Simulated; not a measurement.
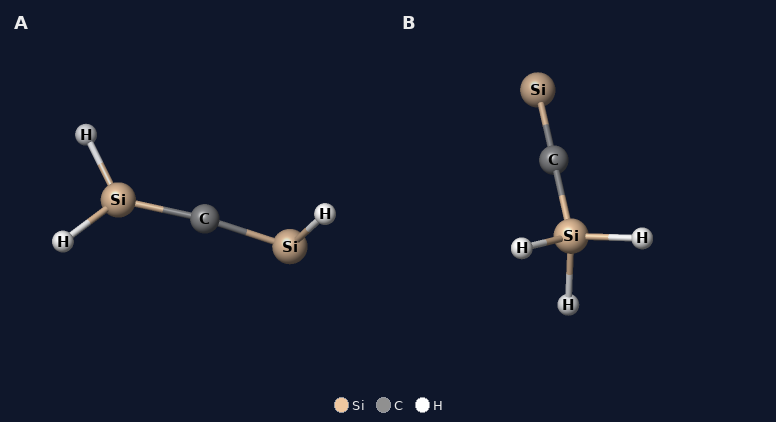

2 stationary structures of one formula. State: charge −1, singlet. Geometries: PBE0-D4/def2-TZVPD. Electronic energies: ωB97M-V/def2-TZVPPD, without zero-point energy. No frequency run is at hand to confirm each as a minimum.

> Which structure is the most stable?

B is lowest; A lies 1.272 eV above it.

Give E(B) − E(A) in eV at these levels too: B3LYP-D4/def2-TZVPPD; PBE0-D4/def2-TZVPPD; r2SCAN-D4/def2-TZVPPD; PBE0-D4/def2-TZVPD; ωB97M-V/def2-TZVPPD; PBE-D4/def2-TZVPPD; RHF-CCSD(T) (frozen core)/def2-TZVPPD.

| level | E(B) − E(A) (eV) |
| --- | --- |
| B3LYP-D4/def2-TZVPPD | −1.156 |
| PBE0-D4/def2-TZVPPD | −1.159 |
| r2SCAN-D4/def2-TZVPPD | −1.143 |
| PBE0-D4/def2-TZVPD | −1.162 |
| ωB97M-V/def2-TZVPPD | −1.272 |
| PBE-D4/def2-TZVPPD | −1.034 |
| RHF-CCSD(T) (frozen core)/def2-TZVPPD | −1.289 |

Timing: 14 timed runs behind this (inputs of 6 atoms) needed 2.1 to 31 s of wall time each (median 4.6 s), on 2 threads of Arm Neoverse V1. The hosts were shared, so the times are rough. The program was a development build.
